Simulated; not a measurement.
# Simulated STM of Co monolayer on Au(100), started antiferromagnetic, part 2 of 4

Aim: Tersoff-Hamann images and vacuum spectra of Co monolayer on Au(100), started antiferromagnetic.

Plane-wave DFT, PBE, built-in PAW (the session's first sound run).

So far, work function, upper face (eV): step 2 (relaxation) 4.30.

In doubt: warnings of the run leave room for a lower electronic state, so energies may not be the lowest and differences between runs may mislead.

## 3. Images and spectra

This step: plane-wave DFT, PBE, built-in PAW; Tersoff-Hamann images.

In the Tersoff-Hamann model the current follows the density of the states between the Fermi level and the bias, at the tip's place. That density is a faint tail, so the mesh is dense, empty bands are added and converged tightly, and narrow windows give the spectrum.

Contents of input.yaml:

```yaml
crystal:
  lattice:
    - [4.08, 0.0, 0.0]
    - [0.0, 4.08, 0.0]
    - [0.0, 0.0, 25.07]
  atoms:
    - { symbol: Au, position: [0.0, 0.0, 0.3390506582] }
    - { symbol: Au, position: [0.5, 0.5, 0.3390506582] }
    - { symbol: Au, position: [0.0, 0.5, 0.4204228161] }
    - { symbol: Au, position: [0.5, 0.0, 0.4204228161] }
    - { symbol: Au, position: [0.0, 0.0, 0.5060235265] }
    - { symbol: Au, position: [0.5, 0.5, 0.5060235323] }
    - { symbol: Au, position: [0.0, 0.5, 0.5933004965] }
    - { symbol: Au, position: [0.5, 0.0, 0.5933004965] }
    - { symbol: Co, position: [0.0, 0.0, 0.6613039855], spin: 3.0 }
    - { symbol: Co, position: [0.5, 0.5, 0.6613039325], spin: -3.0 }
magnetization:
  spin_polarized: true
kpoints:
  mp_grid: { grid: [14, 14, 1] }
hamiltonian:
  xc: pbe
scf:
  occupations: { method: fermi_dirac, width: 0.05 }
  convergence: { dr2_threshold: 1.0e-09 }
  n_extra_bands: 22
efield:
  axis: 3
  dipole_correction: true
  ramp_position: 0.97
  ramp_width: 0.06
output:
  band_densities:
    - { e_range: [-0.2, 0] }
    - { e_range: [-0.7, 0] }
    - { e_range: [-1.5, 0] }
    - { e_range: [0, 0.2] }
    - { e_range: [0, 0.7] }
    - { e_range: [0, 1.5] }
    - { e_range: [-2.0, -1.8] }
    - { e_range: [-1.8, -1.6] }
    - { e_range: [-1.6, -1.4] }
    - { e_range: [-1.4, -1.2] }
    - { e_range: [-1.2, -1.0] }
    - { e_range: [-1.0, -0.8] }
    - { e_range: [-0.8, -0.6] }
    - { e_range: [-0.6, -0.4] }
    - { e_range: [-0.4, -0.2] }
    - { e_range: [0.2, 0.4] }
    - { e_range: [0.4, 0.6] }
    - { e_range: [0.6, 0.8] }
    - { e_range: [0.8, 1.0] }
    - { e_range: [1.0, 1.2] }
    - { e_range: [1.2, 1.4] }
    - { e_range: [1.4, 1.6] }
    - { e_range: [1.6, 1.8] }
    - { e_range: [1.8, 2.0] }
  band_residual_tolerance: 0.0001
  dos: { projected: true, e_range: [-5, 4] }
  write_potential: true
  write_density: true
  volumetric_format: npy
```

On the command line:

```bash
dft run input.yaml --threads 8 --pin off --max-ram 12288MiB --backend cpu --events-out ev --progress --plain --runs-dir out
```

Numbers of over 12 decimals in the logs are rounded to 6 here.

Output:

```text
[...]
Crystal: 10 atoms, lattice volume = 417.325 Å³
Basis set: ecut = 420 eV, 8155 PW (Γ)
Bands: 115, of which v1, the nominal top of the filled ones, is band 93 counted from 1 (92 counted from 0)
Symmetry: 8 space group operations
k-points: 36 of 196
[...]
Starting moments: Σ|m| = 6 μB on 2 of 10 sites
[...]
SCF iter   1: F=—  HF=-115442.747594 eV  |F-HF|=—  |Δ(HF+E_count)|=         —  Δρ=4.54e-2 (↑4.54e-2 ↓4.54e-2)  dr2=4.12e1  dr2_m=4.44e0  M=-0.000 μB ∫|m|=3.914 μB  β_m=0.30  ethr=3.10e-3  p=-0.000 e·Å  D=-7.86e-7 V/Å  ΔV_dip=0.00 eV  dr2_dipole=8.11e0  V_vac-E_F(+/−)=4.69/4.69 eV  ⟨swp⟩=6.7  Hψ=33496  notcnv=0  defer=353
[...]
SCF iter  18: F=-115442.082600 eV  HF=-115442.082600 eV  |F-HF|=1.02e-10  |Δ(HF+E_count)|=  3.20e-10  Δρ=3.07e-7 (↑1.90e-7 ↓3.07e-7)  dr2=7.16e-10  dr2_m=9.21e-11  M=-0.000 μB ∫|m|=4.398 μB  ethr=1.00e-12  p=0.045 e·Å  D=1.96e-2 V/Å  ΔV_dip=-0.49 eV  dr2_dipole=9.76e-11  V_vac-E_F(+/−)=4.58/5.08 eV  ⟨swp⟩=19.2  Hψ=43862  notcnv=0
SCF 1 converged in 18 iterations: F = -115442.082600 eV  dr2 = 7.16e-10
[...]
Symmetry: 2 space group operations
k-points: 64 of 196 (time reversal used)
[...]
SCF iter   1: F=—  HF=-115442.082600 eV  |F-HF|=—  |Δ(HF+E_count)|=         —  Δρ=3.07e-7 (↑1.89e-7 ↓3.07e-7)  dr2=7.09e-10  dr2_m=9.27e-11  M=-0.000 μB ∫|m|=4.398 μB  ethr=1.00e-12  p=0.045 e·Å  D=1.96e-2 V/Å  ΔV_dip=-0.49 eV  dr2_dipole=9.75e-11  V_vac-E_F(+/−)=4.58/5.08 eV  ⟨swp⟩=1.0  Hψ=55470  notcnv=0
efield: sawtooth ramp at fractional position 0.9700 (kept from the solve that this one continues, or follows in the run), width 0.0600; the density the first Hamiltonian is built on has a dipole p = 0.045 e·Å; the dipole correction subtracts the counter field D = 1.96e-2 V/Å, which shifts the + side's vacuum level by -0.49 eV against the − side's; the planar-averaged density in the ramp window peaks in size at 8.1e-6 e/Å³
[...]
SCF iter   2: F=—  HF=-115442.082600 eV  |F-HF|=—  |Δ(HF+E_count)|=   3.73e-8  Δρ=7.69e-6 (↑5.60e-6 ↓7.69e-6)  dr2=2.10e-6  dr2_m=5.56e-8  M=-0.000 μB ∫|m|=4.398 μB  β_m=0.30  ethr=1.00e-12  p=0.045 e·Å  D=1.96e-2 V/Å  ΔV_dip=-0.49 eV  dr2_dipole=8.76e-7  V_vac-E_F(+/−)=4.58/5.08 eV  ⟨swp⟩=4.9  Hψ=35323  notcnv=0
[...]
SCF iter  11: F=-115442.082600 eV  HF=-115442.082600 eV  |F-HF|=3.78e-10  |Δ(HF+E_count)|=   6.56e-9  Δρ=2.94e-7 (↑1.78e-7 ↓2.94e-7)  dr2=8.40e-10  dr2_m=4.36e-11  M=0.000 μB ∫|m|=4.398 μB  ethr=1.00e-12  p=0.045 e·Å  D=1.96e-2 V/Å  ΔV_dip=-0.49 eV  dr2_dipole=5.66e-11  V_vac-E_F(+/−)=4.58/5.08 eV  ⟨swp⟩=1.8  Hψ=39183  notcnv=0
SCF 2 converged in 11 iterations: F = -115442.082600 eV  dr2 = 8.40e-10
[...]
k-points: 57 of 196 (time reversal used)
[...]
SCF iter   4: F=—  HF=-115442.082600 eV  |F-HF|=—  |Δ(HF+E_count)|=   1.44e-7  Δρ=2.08e-6 (↑2.08e-6 ↓1.34e-6)  dr2=4.60e-8  dr2_m=5.17e-9  M=-0.000 μB ∫|m|=4.398 μB  β_m=0.74  ethr=1.00e-12  p=0.045 e·Å  D=1.96e-2 V/Å  ΔV_dip=-0.49 eV  dr2_dipole=1.01e-8  V_vac-E_F(+/−)=4.58/5.08 eV  ⟨swp⟩=1.0  Hψ=34388  notcnv=0
solved again in the potential of the output density, not every published eigenvalue holds within its bar: in spin ↑, 309 eigenvalues moved, the lowest at band 8; the one that moved furthest (k=7, band 11), published at -54.351 eV, moved by -0.00020 eV, against a bar of 0.00014 eV; in spin ↓, 382 eigenvalues moved, the lowest at band 8; the one that moved furthest (k=7, band 9), published at -88.867 eV, moved by -0.00 [...]
[...]
SCF converged after 18 iterations
Magnetization: -0.0000 μB (93.0000 up, 93.0000 down)
Absolute magnetization: 4.4027 μB (∫|ρ↑−ρ↓|, with the PAW one-centre terms)
[...]
Per-site moments (μB) at R_I (Å): [(0.00412457, 1.190061), (-0.00412434, 1.190061), (4.553449300911725e-7, 1.190061), (4.553449306375315e-7, 1.190061), (0.00328434, 1.190061), (-0.00328496, 1.190061), (9.251926590829086e-8, 1.096668), (9.251926663061106e-8, 1.096668), (1.969187, 1.096669), (-1.969190, 1.096668)]
Free energy (F): -115442.082600 eV
[...]
Internal energy: -115442.008104 eV  (E = F + TS)
E sigma→0 (E₀):  -115442.045352 eV
Entropy (-TS):   -0.074496 eV (-7.450 meV/atom)
Fermi energy:    4.746789 eV
Dipole field:    D = 0.019608 V/Å  (p = 0.045221 e·Å, saw-weighted, corrected)
Work function:   Φ+ = 4.5843 eV   Φ− = 5.0759 eV
[...]
--- Band table (eV; the first three rows and the last of 72) ---
  k-point 0 ↑: bands = [... 89 lower, 4.4633, 4.7709, 4.8185, 4.9106, 4.9328, 4.9328, 6.2713, 6.7840, ... 18 higher]
  k-point 1 ↑: bands = [... 89 lower, 4.4594, 4.7240, 4.7810, 4.8286, 4.9618, 5.0825, 6.3421, 6.4436, ... 18 higher]
  k-point 2 ↑: bands = [... 89 lower, 4.4352, 4.5115, 4.6948, 4.7619, 5.0123, 5.3129, 5.6362, 6.7555, ... 18 higher]
  k-point 35 ↓: bands = [... 89 lower, 4.5442, 4.5442, 4.7115, 4.7175, 4.9547, 4.9944, 4.9944, 5.0655, ... 18 higher]
--- Band densities, each state counted as filled ---
  window                                       electrons  max residual (eV)  cut levels
  e_range: [-0.2, 0]                 1.275510 + 1.275510             1.8e-6           0
  e_range: [-0.7, 0]                 3.790816 + 3.790816             1.8e-6           0
  e_range: [-1.5, 0]                 5.647959 + 5.647959             2.7e-6           0
  e_range: [0, 0.2]                  0.556122 + 0.556122             8.2e-6           0
  e_range: [0, 0.7]                  2.510204 + 2.510204             3.4e-5           0
  e_range: [0, 1.5]                  3.897959 + 3.897959             3.4e-5           0
  e_range: [-2, -1.8]                3.132653 + 3.132653             2.7e-6           0
  e_range: [-1.8, -1.6]              1.892857 + 1.892857             2.3e-6           0
  e_range: [-1.6, -1.4]              1.158163 + 1.158163             2.3e-6           0
  e_range: [-1.4, -1.2]              0.326531 + 0.326531             1.3e-6           0
  e_range: [-1.2, -1]                0.397959 + 0.397959             2.7e-6           0
  e_range: [-1, -0.8]                0.397959 + 0.397959             1.6e-6           0
  e_range: [-0.8, -0.6]              0.326531 + 0.326531             1.7e-6           0
  e_range: [-0.6, -0.4]              1.255102 + 1.255102             1.4e-6           0
  e_range: [-0.4, -0.2]              1.096939 + 1.096939             1.8e-6           0
  e_range: [0.2, 0.4]                1.188776 + 1.188776             1.1e-5           0
  e_range: [0.4, 0.6]                0.581633 + 0.581633             3.4e-5           0
  e_range: [0.6, 0.8]                0.326531 + 0.326531             3.2e-5           0
  e_range: [0.8, 1]                  0.408163 + 0.408163             3.3e-5           0
  e_range: [1, 1.2]                  0.346939 + 0.346939             2.8e-5           0
  e_range: [1.2, 1.4]                0.367347 + 0.367347             2.4e-5           0
  e_range: [1.4, 1.6]                0.392857 + 0.392857             2.6e-5           0
  e_range: [1.6, 1.8]                0.265306 + 0.265306             3.3e-5           0
  e_range: [1.8, 2]                  0.306122 + 0.306122             2.4e-5           0
```

Run time: 6 min. Hardware: 8 threads of Arm Neoverse V2, shared host; peak memory 4.4 GiB.

In the SCF lines HF is the Harris–Foulkes energy and dr2 the Hartree energy of the density residual, in eV; the loop may stop once dr2 is under the threshold and the program's other checks hold. Hψ counts applications of the Hamiltonian.

This step gave:

* energy at zero smearing: -115442.0454 eV
* work function, upper face: 4.584 eV
* work function, lower face: 5.076 eV
* dipole along the normal: 0.04522 e·Å
* decay constant at -0.2 V: 1.162 Å⁻¹
* decay constant at -0.7 V: 1.176 Å⁻¹
* decay constant at -1.5 V: 1.187 Å⁻¹
* decay constant at +0.2 V: 1.105 Å⁻¹
* decay constant at +0.7 V: 1.051 Å⁻¹
* decay constant at +1.5 V: 1.025 Å⁻¹
* step between the vacuum levels: -0.4916 eV

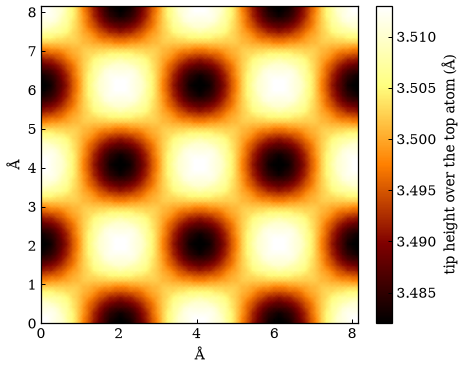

Tip height over the top atom over a1 and a2. Constant current at the density 2.674e-04 e/Å^3, sample bias +1.5 V. The cell is repeated, with its origin at the lower left corner.

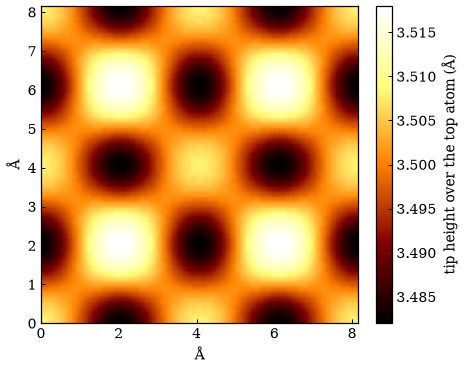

Tip height over the top atom over a1 and a2. Constant current at the density 2.674e-04 e/Å^3, sample bias +1.5 V, tip polarisation 0.4 along the up spin. The cell is repeated, with its origin at the lower left corner.

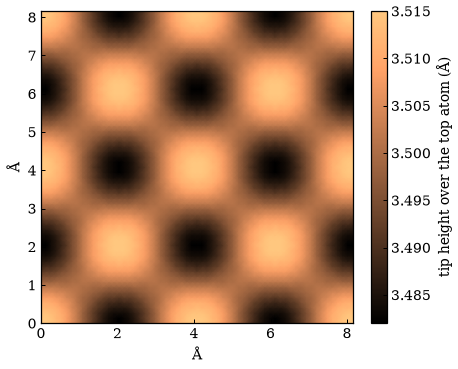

Tip height over the top atom over a1 and a2. Constant current at the density 6.047e-05 e/Å^3, sample bias -0.2 V. The cell is repeated, with its origin at the lower left corner.

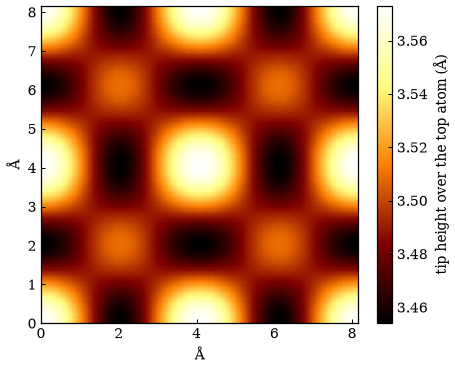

Tip height over the top atom over a1 and a2. Constant current at the density 1.679e-04 e/Å^3, sample bias -0.7 V, tip polarisation 0.4 along the up spin. The cell is repeated, with its origin at the lower left corner.

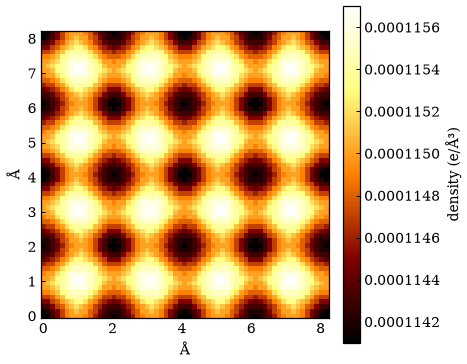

Density over a1 and a2. Constant height 3.5 Å over the top atom, sample bias +0.7 V. The cell is repeated, with its origin at the lower left corner.

The local density of states 4 A over the top atom by energy, zero at the Fermi level; values in e/(Å³ eV):

```
energy (eV)  mean over the cell  over the first top atom  over the second top atom  over Co (atom 9)  over Au (atom 7)
      -1.90              7.0e-6                   6.6e-6                    6.6e-6            6.6e-6            7.2e-6
      -1.70              2.3e-6                   2.0e-6                    2.0e-6            2.0e-6            2.5e-6
      -1.50              1.7e-5                   2.0e-5                    2.0e-5            2.0e-5            1.5e-5
      -1.30              2.4e-5                   2.6e-5                    2.6e-5            2.6e-5            2.3e-5
      -1.10              1.2e-5                   1.3e-5                    1.3e-5            1.3e-5            1.1e-5
      -0.90              1.9e-5                   1.9e-5                    1.9e-5            1.9e-5            1.8e-5
      -0.70              9.9e-6                   1.0e-5                    1.0e-5            1.0e-5            9.7e-6
      -0.50              4.4e-5                   5.2e-5                    5.2e-5            5.2e-5            3.6e-5
      -0.30              1.1e-4                   1.2e-4                    1.2e-4            1.2e-4            1.1e-4
      -0.10              9.5e-5                   9.7e-5                    9.7e-5            9.7e-5            9.3e-5
       0.10              4.5e-5                   4.4e-5                    4.4e-5            4.4e-5            4.6e-5
       0.30              4.3e-5                   4.0e-5                    4.0e-5            4.0e-5            4.5e-5
       0.50              6.1e-5                   6.3e-5                    6.3e-5            6.3e-5            6.0e-5
       0.70              5.5e-5                   5.5e-5                    5.5e-5            5.5e-5            5.5e-5
       0.90              8.8e-5                   9.2e-5                    9.2e-5            9.2e-5            8.4e-5
       1.10              7.3e-5                   7.5e-5                    7.5e-5            7.5e-5            7.1e-5
       1.30              1.0e-4                   1.1e-4                    1.1e-4            1.1e-4            1.0e-4
       1.50              2.2e-4                   2.3e-4                    2.3e-4            2.3e-4            2.1e-4
       1.70              2.1e-4                   2.1e-4                    2.1e-4            2.1e-4            2.0e-4
       1.90              2.7e-4                   2.8e-4                    2.8e-4            2.8e-4            2.6e-4
```

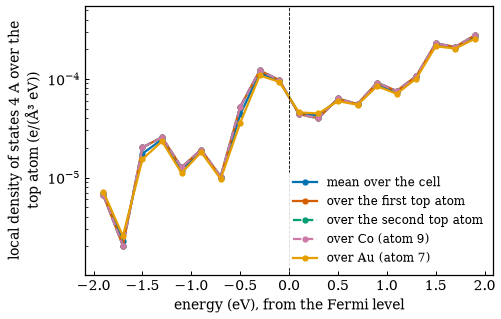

Local density of states 4 A over the top atom, plotted against energy.

The spin polarisation of the vacuum states at 4 A by energy, zero at the Fermi level:

```csv
energy (eV),mean over the cell,over the first top atom,over the second top atom,over Co (atom 9),over Au (atom 7)
-1.90,-6.7e-5,-0.205,0.205,-0.205,-7.2e-5
-1.70,8.2e-5,-0.0369,0.0371,-0.0369,9.1e-5
-1.50,-1.5e-6,0.360,-0.360,0.360,-5.2e-7
-1.30,-1.1e-6,0.166,-0.166,0.166,-1.7e-6
-1.10,-7.0e-6,0.225,-0.225,0.225,-8.6e-6
-0.90,4.8e-6,0.117,-0.117,0.117,3.5e-6
-0.70,3.2e-5,0.259,-0.259,0.259,3.0e-5
-0.50,-1.6e-4,0.295,-0.295,0.295,-1.8e-4
-0.30,3.2e-5,0.0572,-0.0571,0.0572,3.4e-5
-0.10,4.4e-5,0.304,-0.304,0.304,4.2e-5
0.10,-5.4e-5,0.234,-0.234,0.234,-5.3e-5
0.30,-1.0e-5,0.0637,-0.0637,0.0637,-8.1e-6
0.50,9.0e-6,0.0428,-0.0428,0.0428,7.0e-6
0.70,3.4e-6,0.0682,-0.0682,0.0682,1.0e-6
0.90,1.1e-5,-0.157,0.157,-0.157,1.0e-5
1.10,1.2e-5,-0.0328,0.0328,-0.0328,1.1e-5
1.30,-3.5e-6,-0.0981,0.0981,-0.0981,-4.0e-6
1.50,5.5e-8,-0.0265,0.0265,-0.0265,-9.0e-8
1.70,-2.9e-6,-0.0234,0.0234,-0.0234,-2.1e-6
1.90,2.9e-6,-0.105,0.105,-0.105,2.8e-6
```

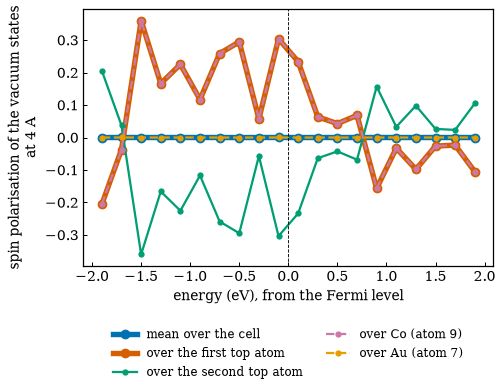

Spin polarisation of the vacuum states at 4 A, plotted against energy.

States from -0.2 to 0 eV. Table of planar mean of the window's density by height over the top atom:

| height over the top atom (Å) | planar mean of the window's density (e/Å³) |
| --- | --- |
| 1.50 | 0.00431 |
| 1.75 | 0.00268 |
| 2.00 | 0.00161 |
| 2.25 | 9.6e-4 |
| 2.50 | 5.6e-4 |
| 2.75 | 3.2e-4 |
| 3.00 | 1.9e-4 |
| 3.25 | 1.1e-4 |
| 3.50 | 6.0e-5 |
| 3.75 | 3.4e-5 |
| 4.00 | 1.9e-5 |
| 4.25 | 1.1e-5 |
| 4.50 | 5.9e-6 |
| 4.75 | 3.3e-6 |
| 5.00 | 1.8e-6 |
| 5.25 | 9.9e-7 |
| 5.50 | 5.4e-7 |
| 5.75 | 3.0e-7 |
| 6.00 | 1.6e-7 |
| 6.25 | 8.9e-8 |
| 6.50 | 4.9e-8 |
| 6.75 | 2.7e-8 |

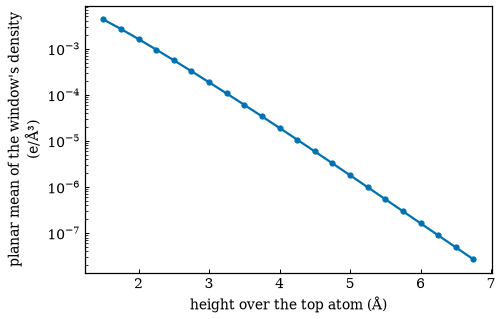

Planar mean of the window's density, plotted against height over the top atom.

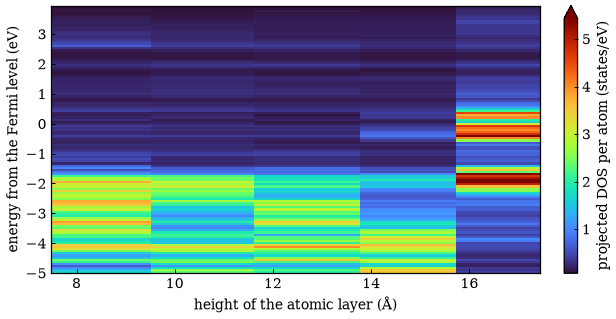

Projected DOS per atom over height of the atomic layer and energy from the Fermi level. Layers: Au2 Au2 Au2 Au2 Co2 from below.

Site moment by atom:

```csv
atom,site moment (μB)
Au1,0.00
Au2,0.00
Au3,0.00
Au4,0.00
Au5,0.00
Au6,0.00
Au7,0.00
Au8,0.00
Co9,1.97
Co10,-1.97
```

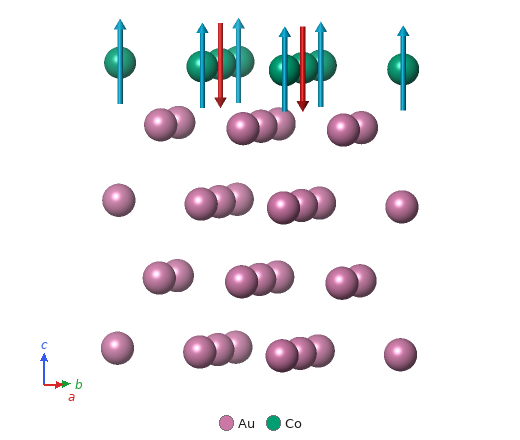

Site moment as arrows, the longest 1.97 μB. Up and down stand for the sign. Arrows give size and sign along the axis of quantisation, drawn up and down the page. The two directions have two colours. 2×1×1 cells are drawn. Some periodic images of atoms are drawn too.

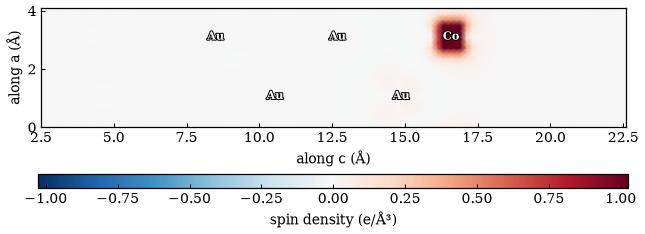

Spin density in the ca plane at fractional y = 0.000, with atoms of Au and Co within 0.2 Å of it. The map starts off the cell's origin, so that atoms lie inside it. The far vacuum is left out of the map.

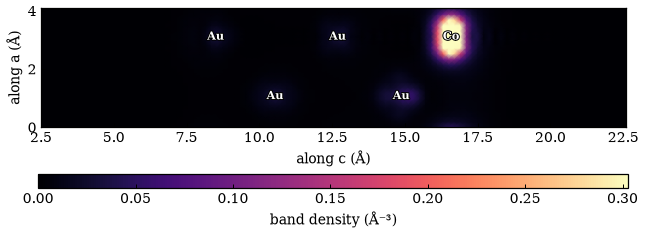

Band density in the ca plane at fractional y = 0.000, with atoms of Au and Co within 0.2 Å of it. The map starts off the cell's origin, so that atoms lie inside it. The far vacuum is left out of the map.

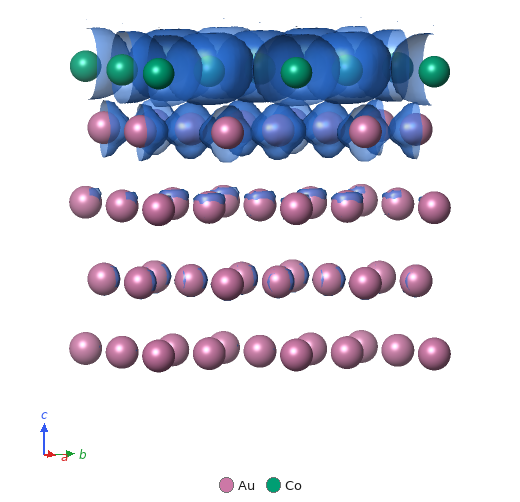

Surface of band density = 0.015 Å⁻³, which holds about 70 % of the integral of its size. 2×2×1 cells are drawn.

(Part 2 of 4 ends here.)

[Logs are printed without paths, hosts, clocks, repeated set-up lines and the standing remarks that a program may print on its own settings, such as how far it seeks lower states.]

[Hosts, paths, dates, database ids (printed as entryN), source tags and the programs' standing remarks are cut or masked in the printed files.]
